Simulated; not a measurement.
**BiAs (model cell, started as layered BN type): phonon inputs changed**

Wanted: the effect of changed and faulty phonon settings on BiAs (model cell, started as layered BN type).

Main program and level: unnamed code; DFT PBEsol, scalar-relativistic, plane waves, PAW.

The structure was built from a prototype and need not be the compound's stable phase.

## Step 1: Starting point

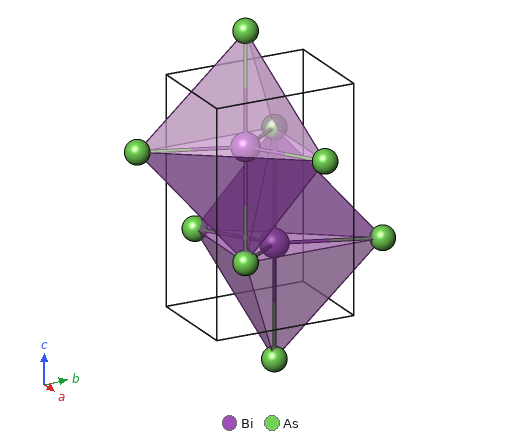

The cell as given, slightly off an axis (bismuth purple, arsenic green). Some periodic images of atoms are drawn too.

## Step 2: Modes at Γ

The cell comes from relaxations at this level that are not shown. The zone centre comes first: it holds the modes that light can see, as far as symmetry allows. No field response is asked, since the mesh shows no gap.

The input, input.yaml:

```yaml
crystal:
  lattice:
    - [4.9820844675, 0.0, 0.0]
    - [-2.4910422338, 4.3146117127, 0.0]
    - [0.0, 0.0, 6.0463763251]
  atoms:
    - { symbol: Bi, position: [0.3333333333, 0.6666666667, 0.25] }
    - { symbol: Bi, position: [0.6666666667, 0.3333333333, 0.75] }
    - { symbol: As, position: [0.6666666667, 0.3333333333, 0.25] }
    - { symbol: As, position: [0.3333333333, 0.6666666667, 0.75] }
kpoints:
  mp_grid: { grid: [12, 12, 8] }
hamiltonian:
  xc: pbesol
scf:
  occupations: { method: methfessel_paxton, width: 0.2 }
output:
  eigenvalues: true
phonons:
  method: dfpt
```

On the command line:

```sh
$ dft run input.yaml --threads 4 --pin off --max-ram 7168MiB --backend cpu --events-out ev --progress --plain --runs-dir out
```

Numbers of over 12 decimals in the logs are rounded to 6 here.

The log of the run:

```text
zone centre: on kpoints.mp_grid the ground state, and the responses unless they are solved on pairs of k-points, stand on 215 of the mesh's 1152 k-points, reduced under 4 symmetry operations, with k and −k counted as one. Each operation leaves every solved displacement unchanged or reverses it
Engine: dft, aarch64-unknown-linux-gnu
Pseudopotentials: kind: paw
Pseudopotential: Bi, paw, valence charge 15, recommended cutoff 420 eV (normal), Bi.paw
Pseudopotential: As, paw, valence charge 15, recommended cutoff 420 eV (normal), As.paw
Functional definition: PBEsol
  exchange = pbesol_x
  correlation = pbesol_c
Crystal: 4 atoms, lattice volume = 129.971 Å³
Basis set: ecut = 420 eV, 2559 PW (Γ), exchange–correlation on 72×72×96 points (8 copies of the dense FFT grid, shifted against one another)
Bands: 36, of which v1, the nominal top of the filled ones, is band 30 counted from 1 (29 counted from 0)
Symmetry: 24 space group operations
k-points: 215 of 1152 (irreducible under 4 space group operations, time reversal used)
Non-local potential: Bi, projectors of the file, l = 0: 2, l = 1: 2, l = 2: 2, l = 3: 2
Non-local potential: As, projectors of the file, l = 0: 2, l = 1: 2, l = 2: 3, l = 3: 1
PAW form: soft (Blöchl's): semilocal exchange-correlation on the pseudo side does not see the compensation charge
PAW frozen core: Bi, regenerated for the run's functional, and the local potential with it (the file was generated under x = pbe(κ = 0.804, μ = 0.219515), c = pbe(β = 0.066725))
PAW frozen core: As, regenerated for the run's functional, and the local potential with it (the file was generated under x = pbe(κ = 0.804, μ = 0.219515), c = pbe(β = 0.066725))
PAW one-centre angular grid: Bi, 590 points (default); XC on 64 Gauss nodes
PAW one-centre angular grid: As, 590 points (default); XC on 64 Gauss nodes
Initial density: superposition of atomic densities (neutral atoms: chi_scale 0, normalization atom), corrected by the library's trained network
Initial wavefunctions: pseudopotential atomic-orbital guess
Functional: x = pbesol(κ = 0.804, μ = 0.123457), c = pbesol(β = 0.046)
SCF iter   1: F=—  HF=-34109.409554 eV  |F-HF|=—  |Δ(HF+E_count)|=         —  Δρ=1.66e-3  dr2=3.84e-3  ethr=1.77e-3  ⟨swp⟩=6.2  Hψ=30620  notcnv=0
preconditioner: auto → LDOS  [metal: Δε(μ)=0.052 eV  Ē_g=8.385 eV  σ=0.200 eV  W_gap=0.22  n_scr=22 (ndim 8)  ℏωp=14.6 eV  f_vac=0.125  D(μ)=1.56/eV (n_scr^D=8)  β→1.0]
SCF iter   2: F=—  HF=-34109.408232 eV  |F-HF|=—  |Δ(HF+E_count)|=   1.32e-3  S|Δr|=    0.00e0  Δρ=2.86e-4  dr2=1.66e-4  ethr=6.41e-6  ⟨swp⟩=2.0  Hψ=15950  notcnv=0
SCF iter   3: F=—  HF=-34109.408212 eV  |F-HF|=—  |Δ(HF+E_count)|=   1.98e-5  S|Δr|=    0.00e0  Δρ=1.87e-4  dr2=6.36e-5  ethr=2.77e-7  ⟨swp⟩=2.0  Hψ=14122  notcnv=0
SCF iter   4: F=—  HF=-34109.408126 eV  |F-HF|=—  |Δ(HF+E_count)|=   8.64e-5  S|Δr|=    0.00e0  Δρ=4.80e-5  dr2=4.28e-6  ethr=1.06e-7  ⟨swp⟩=2.0  Hψ=14067  notcnv=0
SCF iter   5: F=—  HF=-34109.408118 eV  |F-HF|=—  |Δ(HF+E_count)|=   7.73e-6  S|Δr|=    0.00e0  Δρ=1.06e-5  dr2=2.74e-7  ethr=7.13e-9  ⟨swp⟩=2.0  Hψ=14055  notcnv=0
SCF iter   6: F=—  HF=-34109.408118 eV  |F-HF|=—  |Δ(HF+E_count)|=   3.08e-8  S|Δr|=    0.00e0  Δρ=2.72e-6  dr2=1.56e-8  ethr=4.57e-10  ⟨swp⟩=2.3  Hψ=11827  notcnv=0
SCF iter   7: F=—  HF=-34109.408118 eV  |F-HF|=—  |Δ(HF+E_count)|=   1.04e-8  S|Δr|=    0.00e0  Δρ=6.62e-7  dr2=8.35e-10  ethr=2.60e-11  ⟨swp⟩=2.0  Hψ=12004  notcnv=0
SCF iter   8: F=—  HF=-34109.408118 eV  |F-HF|=—  |Δ(HF+E_count)|=  6.18e-10  S|Δr|=    0.00e0  Δρ=1.41e-7  dr2=1.79e-11  ethr=1.39e-12  ⟨swp⟩=2.0  Hψ=14158  notcnv=0
SCF iter   9: F=-34109.408118 eV  HF=-34109.408118 eV  |F-HF|=1.46e-11  |Δ(HF+E_count)|=  7.28e-12  S|Δr|=    0.00e0  Δρ=2.37e-8  dr2=9.78e-13  ethr=1.00e-12  ⟨swp⟩=8.7  Hψ=40820  notcnv=0
SCF 1 converged in 9 iterations: F = -34109.408118 eV  dr2 = 9.78e-13
  greatest PAW one-centre occupation: 0.999 electrons in one spin orbital (limit 2), on the As atom at site 3 (counted from 0), in its partial waves of l = 2
DFPT response loops at Γ: preconditioner auto → Kerker (q_TF=auto, 2.399 Å⁻¹) (partly filled bands, converged f_vac=0.134); β = 1.00, the filter's whole step (`scf.mixing.beta` (0.50) is not read by the response loops under this deck's `scf.mixing.preconditioner`; to damp them name `kerker` or `kerker_dos`, under which they read `scf.mixing.beta`, and type it under 1.00, their step now; both keys bind the ground state too); Broyden in place of MSR1
SCF converged after 9 iterations
Stability not checked: this state was not tested for a lower state beside it, because cold or Methfessel-Paxton smearing, or corrected tetrahedra, fill the levels in a way that the test cannot read (fill_not_monotonic; see scf.lower_state_search)
Free energy (F): -34109.408118 eV
Harris-Foulkes:  -34109.408118 eV  (|F-HF|=1.46e-11)
Internal energy: -34109.409061 eV  (E = F + TS)
E sigma→0 (E₀):  -34109.408354 eV
Entropy (-TS):   0.000943 eV (0.236 meV/atom)
Fermi energy:    8.359430 eV
Step filling:    the computed levels leave a gap of 0.0144 eV = 0.1 smearing widths at the electron count; against every level under it full and every level over it empty, smearing changes F+E_penalty+E_count by +0.413 meV and its σ→0 estimate by +0.177 meV
--- Per-component energies (eV) ---
  E_band       = -794.961534
  E_kinetic    = 809.794685
  E_local      = -7517.369215  (includes V_loc(G=0)·N_el)
  E_nonlocal   = -212.573024
  E_hartree    = 3340.468538
  E_xc         = -457.811430
  E_vxc        = -446.326558  (∫ρ·V_xc dr)
  E_paw        = -24602.974875  (= ΣΔE_a)
  E_vpaw       = -109.423537  (= ΣTr[D̂ρ^β])
  E_aug_tail   = -0.000892  (compensation charges beyond the density's cutoff)
  E_ewald      = -5471.055210
  E_core_change = 2.112362  (= ΣΔE_core)
  E_smearing   = 0.000943  (= −TS)
  E_closure    = 0.000000  (closes the sum)
  Σ components = -34109.408118   (vs F -34109.408118, Δ=0.00e0)
--- Band table (eV; the first three rows and the last of 215) ---
  k-point 0: bands = [... 26 lower, 4.5971, 6.4983, 6.4983, 6.5525, 8.5249, 8.5249, 10.7702, 10.7702, ... 2 higher]
  k-point 1: bands = [... 26 lower, 4.6520, 6.3982, 6.3982, 6.8583, 8.5736, 8.5736, 10.6161, 10.6161, ... 2 higher]
  k-point 2: bands = [... 26 lower, 4.8130, 6.1311, 6.1311, 7.6411, 8.7268, 8.7268, 9.6059, 10.2396, ... 2 higher]
  k-point 214: bands = [... 26 lower, 7.1480, 7.1480, 7.5827, 7.5827, 8.5921, 8.5921, 9.3948, 9.3948, ... 2 higher]
--- Phonons (Γ-DFPT): 4 representative perturbations + reference, on 215 of 1152 k-points (Σ response iterations 12) ---
  k mesh reduced under 4 symmetry operations, with k and −k counted as one. Each operation leaves every solved displacement unchanged or reverses it
  ASR residual: 2.675e-5 → 0.000e0 eV/Å²; symmetrization residual: 3.954e-5 eV/Å²
  ASR residual per site (eV/Å²): 2.68e-5 2.68e-5 1.02e-5 1.02e-5
  Γ frequencies (cm⁻¹): -107.13 -7.94 -7.94 0.00 0.00 0.00 51.02 123.42 140.70 140.70 145.40 145.40
  non-analytic LO–TO correction: not included (Born effective charges unavailable; polar crystals: no LO–TO splitting at Γ)
```

Wall time 1.9 min (4 threads of Arm Neoverse V2, shared host); peak memory 3.3 GiB.

This step gave:

| Item | Value |
| --- | --- |
| volume per atom | 32.49 Å³ |
| gap on the k-mesh | 0 eV |
| sum-rule residual before enforcement | 2.68e-5 eV/Å² |
| point group | 6/mmm |
| highest optical mode at the zone centre (no LO-TO term) | 145.4 cm⁻¹ |
| lowest optical zone-centre mode | -107.1 cm⁻¹ |

Patterns of degenerate modes are one choice out of their space. Modes at Γ, with each element's share of the kinetic energy (negative means imaginary):

| mode | frequency (cm⁻¹) | symmetry | Bi % | As % |
| --- | --- | --- | --- | --- |
| 1 | -107.1 | A2u | 26 | 74 |
| 2 | -7.9 | E2g | 71 | 29 |
| 3 | -7.9 | E2g | 71 | 29 |
| 4 | 0.0 | acoustic | 74 | 26 |
| 5 | 0.0 | acoustic | 74 | 26 |
| 6 | 0.0 | acoustic | 74 | 26 |
| 7 | 51.0 | B1g | 92 | 8 |
| 8 | 123.4 | B1g | 8 | 92 |
| 9 | 140.7 | E2g | 29 | 71 |
| 10 | 140.7 | E2g | 29 | 71 |
| 11 | 145.4 | E1u | 26 | 74 |
| 12 | 145.4 | E1u | 26 | 74 |

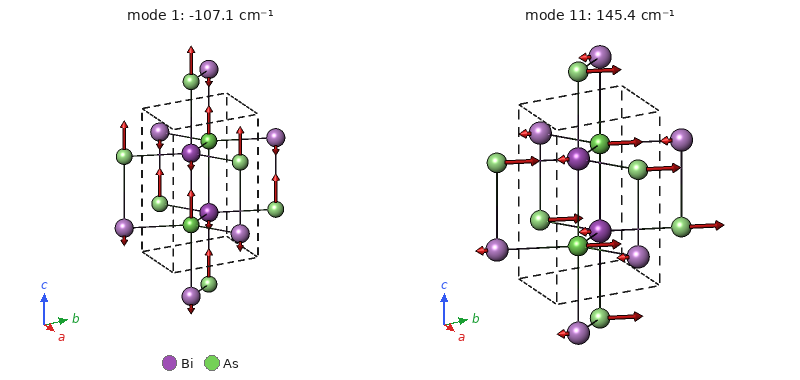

Displacement patterns of modes 1 and 11 at Γ; arrows are exaggerated. Some periodic images of atoms are drawn too.

Before it was imposed, the acoustic sum rule was missed by 2.7e-5 eV/Å². Small misses are needed for a sound result but don't prove that mesh and cutoff are converged. The lowest optical mode is imaginary, 107.1i cm⁻¹, so the energy falls along it.

## Step 3: Response at finite wavevector

Stability and thermal properties need the whole zone. Linear response on a 2×2×2 q mesh gives force constants as far as a supercell of that size would.

Changes to input.yaml since step 2:

```diff
@@ -20 +20,9 @@
   method: dfpt
+  qmesh: [2, 2, 2]
+  temperatures: { t_max: 1000, t_step: 50 }
+  qpath:
+    path:
+      - [[0.0, 0.0, 0.0], [0.5, 0.0, 0.0], [0.33333333, 0.33333333, 0.0], [0.0, 0.0, 0.0], [0.0, 0.0, 0.5], [0.5, 0.0, 0.5], [0.33333333, 0.33333333, 0.5], [0.0, 0.0, 0.5]]
+      - [[0.5, 0.0, 0.5], [0.5, 0.0, 0.0]]
+      - [[0.33333333, 0.33333333, 0.5], [0.33333333, 0.33333333, 0.0]]
+    npoints: 10
```

The log of the run:

```text
Warning: phonons: the dynamical matrix that this run interpolates holds no multipole term above the dipole-dipole one, and a site of this crystal is no centre of inversion, so its interpolated transverse optical and acoustic branches and sound speeds can stay off near Gamma, and the density of states and the thermodynamics with them. What a run solves at a wave vector of phonons.qpoints, Gamma apart, where the deck admits one, is free of this, and under fd what a larger phonons.supercell samples
[...]
Crystal: 4 atoms, lattice volume = 129.971 Å³
Basis set: ecut = 420 eV, 2559 PW (Γ), exchange–correlation on 72×72×96 points (8 copies of the dense FFT grid, shifted against one another)
Bands: 36, of which v1, the nominal top of the filled ones, is band 30 counted from 1 (29 counted from 0)
Symmetry: 24 space group operations
k-points: 95 of 1152
[...]
SCF iter   1: F=—  HF=-34109.409552 eV  |F-HF|=—  |Δ(HF+E_count)|=         —  Δρ=1.66e-3  dr2=3.84e-3  ethr=1.77e-3  ⟨swp⟩=6.2  Hψ=13533  notcnv=0
[...]
SCF iter   9: F=-34109.408118 eV  HF=-34109.408118 eV  |F-HF|=7.28e-12  |Δ(HF+E_count)|=  1.46e-11  S|Δr|=    0.00e0  Δρ=2.37e-8  dr2=9.80e-13  ethr=1.00e-12  ⟨swp⟩=8.5  Hψ=17912  notcnv=0
SCF 1 converged in 9 iterations: F = -34109.408118 eV  dr2 = 9.80e-13
[...]
iter 1 solved again at ethr=1.20e-7 eV; its pass at ethr=3.10e-3 eV (dr2=7.18e-5 eV) is discarded
SCF iter   1: F=—  HF=-34109.408112 eV  |F-HF|=—  |Δ(HF+E_count)|=         —  Δρ=5.86e-7  dr2=2.68e-10  ethr=1.20e-7  ⟨swp⟩=3.3  Hψ=23113  notcnv=0
eigensolver tolerance schedule: the retry pair's looser diagonalisation over-reported the residual by 268351.49 of it (diagonalisation noise at an unbounded share of the residual, at the tolerance the schedule requests for it); recorded, not acted on — ethr = c·dr2/N_el stays at c = 1.0e-1
[...]
SCF iter   2: F=—  HF=-34109.408118 eV  |F-HF|=—  |Δ(HF+E_count)|=   6.20e-6  S|Δr|=    0.00e0  Δρ=8.66e-7  dr2=9.82e-10  ethr=1.00e-12  ⟨swp⟩=4.3  Hψ=11822  notcnv=0
[...]
SCF iter   6: F=-34109.408118 eV  HF=-34109.408118 eV  |F-HF|=1.46e-11  |Δ(HF+E_count)|=  7.28e-12  S|Δr|=    0.00e0  Δρ=7.19e-8  dr2=4.19e-12  ethr=1.00e-12  ⟨swp⟩=2.0  Hψ=9479  notcnv=0
SCF 2 converged in 6 iterations: F = -34109.408118 eV  dr2 = 4.19e-12
phonons: the bands overlap, so this run is a metal and interpolates without the dipole-dipole term. If the crystal is really an insulator or semiconductor, its LO-TO splitting is missing
NSCF: frozen V_eff on 95 k-points
[...]
DFPT response loops at q = (0, 0, 0) (fractional): preconditioner auto → Kerker (q_TF=auto, 2.399 Å⁻¹) (partly filled bands, converged f_vac=0.134); β = 1.00, the filter's whole step (`scf.mixing.beta` (0.50) is not read by the response loops under this deck's `scf.mixing.preconditioner`; to damp them name `kerker` or `kerker_dos`, under which they read `scf.mixing.beta`, and type it under 1.00, their step now; both keys bind the ground state too); Broyden in place of MSR1
[...]
SCF converged after 9 iterations
[...]
Free energy (F): -34109.408118 eV
[...]
Internal energy: -34109.409061 eV  (E = F + TS)
E sigma→0 (E₀):  -34109.408354 eV
Entropy (-TS):   0.000943 eV (0.236 meV/atom)
Fermi energy:    8.359430 eV
[...]
--- Band table (eV; the first three rows and the last of 95) ---
  k-point 0: bands = [... 26 lower, 4.5971, 6.4983, 6.4983, 6.5525, 8.5249, 8.5249, 10.7702, 10.7702, ... 2 higher]
  k-point 1: bands = [... 26 lower, 4.6520, 6.3982, 6.3982, 6.8583, 8.5736, 8.5736, 10.6161, 10.6161, ... 2 higher]
  k-point 2: bands = [... 26 lower, 4.8130, 6.1311, 6.1311, 7.6411, 8.7268, 8.7268, 9.6059, 10.2396, ... 2 higher]
  k-point 94: bands = [... 26 lower, 7.5340, 7.5340, 8.1585, 8.1585, 8.4592, 8.4592, 9.0323, 9.0323, ... 2 higher]
--- Phonons (Γ-DFPT): 4 representative perturbations + reference (Σ response iterations 12) ---
  ASR residual: 2.976e-5 → 0.000e0 eV/Å²; symmetrization residual: 3.837e-5 eV/Å²
  ASR residual per site (eV/Å²): 2.98e-5 2.98e-5 1.08e-5 1.08e-5
[...]
--- Phonons (arbitrary-q DFPT): 4 irreducible q on the 2×2×2 mesh ---
  q = [0.0000, 0.0000, 0.0000] (star 1, of the zone-centre solve; hermiticity 1.78e-5, symmetrization 2.01e-10): -107.13 -7.94 -7.94 -0.00 0.00 0.00 51.02 123.42 140.70 140.70 145.40 145.40
  q = [0.0000, 0.0000, -0.5000] (star 1, 4 solved perturbations in 620 linear systems a pass and spin channel, the states on 215 of 1152 k-point pairs; hermiticity 1.29e-5, symmetrization 4.26e-9): 22.58 22.58 22.58 22.58 77.50 77.50 125.87 125.87 158.01 158.01 158.01 158.01
  q = [0.0000, -0.5000, 0.0000] (star 3, 6 solved perturbations on 215 of 1152 k-point pairs; hermiticity 1.42e-5, symmetrization 2.95e-10): -21.03 27.79 35.22 40.79 69.35 70.43 84.21 84.52 92.06 114.64 134.14 140.93
[...]
sum rule: each row above includes the acoustic sum rule's correction from the zone centre's row sums; it moved no ω² by more than (0.20 cm⁻¹)²
  mesh force constants: q→R imaginary residual 9.33e-18; ASR residual 2.976e-5 → 0.000e0 eV/Å²; symmetrization residual 5.329e-15 eV/Å²
  interpolated dispersion: 93 rows × 12 modes
  density of states and harmonic sums: on the 14×14×10 q-mesh, interpolated from the force constants of a 2×2×2 supercell (no non-analytic term)
  largest difference from the sums on the solved wave vectors: F 2.21e-1 eV, S 2.93e-4 and C_V 7.29e-5 eV/K
  zero-point energy: 0.064770 eV/cell   skipped modes (ω ≤ 0): 57, of them read as no rigid motion or as one in doubt: 54 (2.796e-1 modes/cell left out, lowest -107.13 cm⁻¹)   left out of the sums: 2.34e-2 of the cell's modes: C_V's classical limit lies that fraction below 3 k_B per atom; for a crystal, a wire or a layer, F and S can be off by more, and a phonons.interpolated_qmesh denser along its periods is the remedy for the sampling
```

Run time: 7.4 min. Hardware: 4 threads; peak memory 2.7 GiB; 29 min of CPU time.

Numbers from this step:

- sum-rule residual before enforcement: 2.98e-5 eV/Å²
- lowest frequency on the path: -107.1 cm⁻¹
- highest frequency on the path or at a solved wavevector: 158.0 cm⁻¹
- lowest mode on the q mesh (acoustic modes at Γ apart): -107.1 cm⁻¹

Frequencies (cm⁻¹) solved at each irreducible wavevector; negative means imaginary. Frequencies by wavevector, by row:

| q in reciprocal lattice units | star | mode 1 | mode 2 | mode 3 | mode 4 | mode 10 | mode 11 | mode 12 |
| --- | --- | --- | --- | --- | --- | --- | --- | --- |
| 0 0 0 | 1 | -107.1 | -7.9 | -7.9 | 0 | 140.7 | 145.4 | 145.4 |
| 0 0 -0.5 | 1 | 22.6 | 22.6 | 22.6 | 22.6 | 158 | 158 | 158 |
| 0 -0.5 0 | 3 | -21 | 27.8 | 35.2 | 40.8 | 114.6 | 134.1 | 140.9 |
| 0 -0.5 -0.5 | 3 | 36 | 36 | 73.1 | 73.1 | 136.7 | 147.7 | 147.7 |

Symmetry leaves 4 wavevectors to solve. The lowest mode among them, the acoustic zeros apart, lies at Γ and is imaginary, 107.1i cm⁻¹, so the energy falls along it.

## Step 4: Test: a path without a q mesh

The change under test: a path without a q mesh. Against the base run the input also has a cap on SCF iterations.

input.yaml, the sections that differ from step 3:

```yaml
scf:
  occupations: { method: methfessel_paxton, width: 0.2 }
  max_iter: 90
phonons:
  method: dfpt
  qpath: { path: [[0, 0, 0], [0.5, 0, 0]], npoints: 10 }
# crystal, kpoints, hamiltonian, output: as in step 3
```

The log of the run:

```text
Error: invalid value for `phonons.qpath`: set with method: dfpt but no qmesh — the dispersion is interpolated from the force constants that qmesh's solves give; without qmesh the run has at most the zone centre's force constants, and it interpolates nothing from them; set qmesh ([4, 4, 4], say), the mesh of wave vectors that is solved, alongside qpath
```

The job ended after 0.02 s (4 threads; peak memory 0.031 GiB).

The input was rejected at the start.

The program's message: “Error: invalid value for `phonons.qpath`: set with method: dfpt but no qmesh — the dispersion is interpolated from the force constants that qmesh's solves give; without qmesh the run has at most the z …”

The fault put into the input: a path without a q mesh.

(Continued in part 2 of 2.)

[Logs are printed without paths, hosts, clocks, repeated set-up lines and the standing remarks that a program may print on its own settings, such as how far it seeks lower states.]

[Hosts, paths, dates, database ids (printed as entryN), source tags and the programs' standing remarks are cut or masked in the printed files.]
